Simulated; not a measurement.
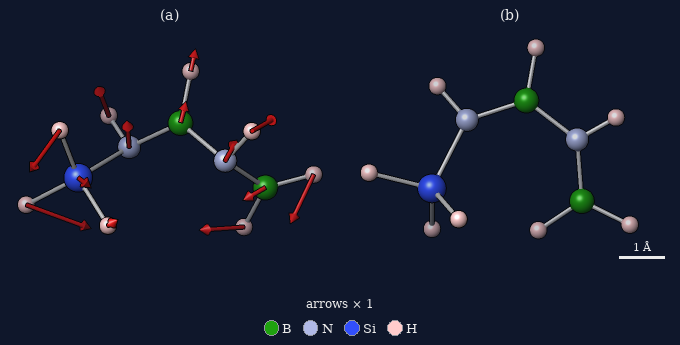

The structure of B2SiN2H8 (coarse preliminary run) before (left) and after (right) a relaxation, at one scale. The red arrows give the displacements, at their true length.

The picture is a ball-and-stick view, seen face on.

The start comes from a force field.

The calculation used RKS PBE-D4/def2-SVP. Settings: force threshold 0.03 eV/Å; at most 200 steps.

Q: Describe what moved and what it gained.

A: The largest move after the best rigid fit is that of an H atom, 1.71 Å. Largest moves by element: H 1.71 Å, N 0.93 Å, B 0.65 Å, Si 0.42 Å. Near-neighbour distances that change, for instance: B–N 1.512 → 1.412 Å, B–H 1.144 → 1.218 Å, B–N 1.529 → 1.457 Å, H–N 1.071 → 1.025 Å. Bond angles that change, for instance: B–N–B 106.5° → 130.9°, B–N–Si 111.2° → 134.4°, B–N–H 106.6° → 115.6°. After 19 accepted moves (20 points after the start) the energy has fallen by 141.4 kJ/mol. The largest force component goes from 3 to 0.019 eV/Å. The line search rejected the trial step at point 17 of the run, counted from 0.

Time and hardware: the run behind this (13 atoms in its input) took 24 s on 4 threads of Arm Neoverse V2. Command: `dft run in.yaml --threads 4 --pin off --events-out ev --progress --plain --max-ram 10444MiB`. The host was shared with other jobs. The program was a development build.
